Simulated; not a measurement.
# Work function of Ta(100) under F

PBE in the unnamed code; the work function is that of the covered face.

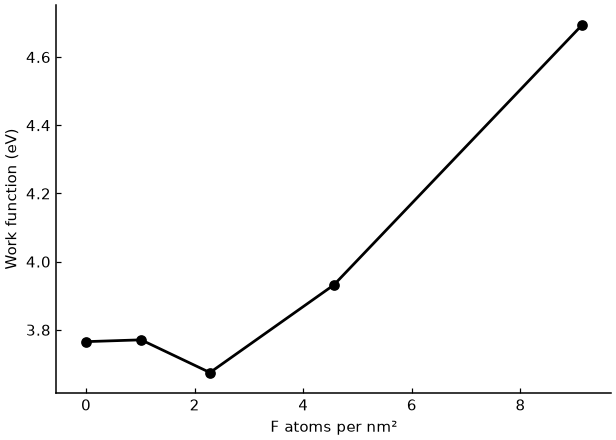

The clean face has 3.77 eV. With F the work function first falls to 3.67 eV at 2.3 per nm² and then rises to 4.69 eV at 9.1 per nm², the densest layer that was run. F was placed in hollows in every run. Whether layers this dense form on the real surface, or with other sites, isn't tested.

Unless a measurement is named, the values are calculated.

Measured cost of this study's runs, whether or not they are used above (unnamed code, PBE, cutoff 420 eV), all on 4 threads of Arm Neoverse V2, shared host:

| run | formula | atoms | k-mesh | wall time |
| --- | --- | --- | --- | --- |
| relaxation of atoms | Ta | 5 | 9×9×1 | 16 s |
| relaxation of atoms | Ta45F | 46 | 3×3×1 | 26 min |
| relaxation of atoms and DOS | Ta20F | 21 | 5×5×1 | 5.1 min |
| relaxation of atoms and DOS | Ta10F | 22 | 5×5×1 | 5.2 min |
| relaxation of atoms | Ta5F | 6 | 9×9×1 | 39 s |
